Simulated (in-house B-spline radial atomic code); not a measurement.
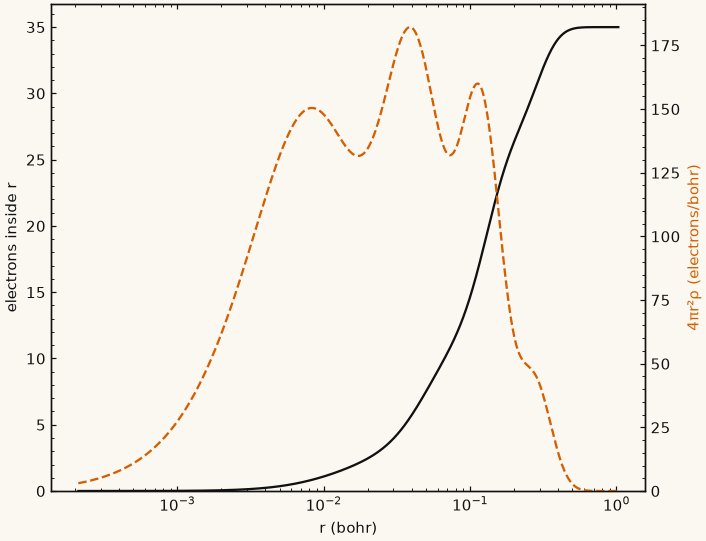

Am⁶⁰⁺ (Z = 95, 35 electrons) in the configuration [Ar] 3d9 4s2 4p6 (3d3/2: 3, 3d5/2: 6). Level of theory: Dirac-Hartree-Fock, average of configuration, Fermi nucleus, basis-set limit. Computed with an in-house B-spline radial code.

```
Z = 95
electrons = 35.0
configuration = 1s2 2s2 2p6 3s2 3p6 3d-3 3d+6 4s2 4p6
hamiltonian = dirac
method = hf
spin_polarised = False
nucleus = fermi
rms_radius = 5.9048
mass_number = 243
atomic_mass = 243.061379889
speed_of_light = 137.035999084
```

The plot shows the number of electrons inside radius r (solid) and the radial density 4πr²ρ (dashed).

> Describe it and give its main numbers.

The count levels off at 35 electrons. Half of them lie within 0.118 bohr, 90 % within 0.305 bohr and 99 % within 0.452 bohr. The radial density has minima at 0.017 and 0.073 bohr, where the count stands at 2.1 and 10.8; these part the shells that the density resolves.

The calculation behind this took 0.29 s on one thread (processor not recorded).
